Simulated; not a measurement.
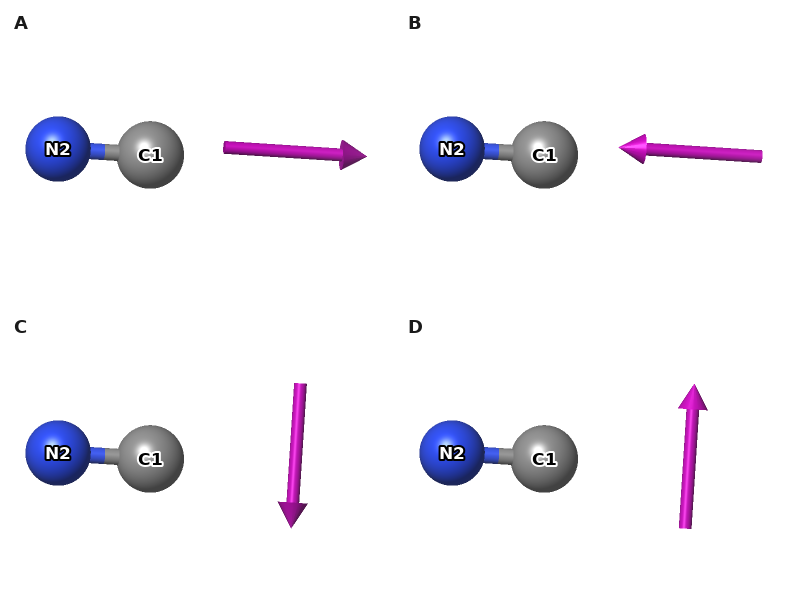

The same molecule four times, each with an arrow. The species is neutral and a spin doublet. Computed geometry: PBE0-D4/def2-TZVP optimisation. Level of theory: UKS PBE0-D4/def2-TZVP.

Which arrow points along the dipole moment, from the negative to the positive end?

Answer. A. The dipole moment is 1.49 D; it points from the side of N2 to the side of C1 (the outermost atoms at the two ends).

Time and hardware: the PBE0-D4/def2-TZVP relaxation behind this (2 atoms in its input) took 0.75 s on 4 threads (processor not recorded). The program was a development build.
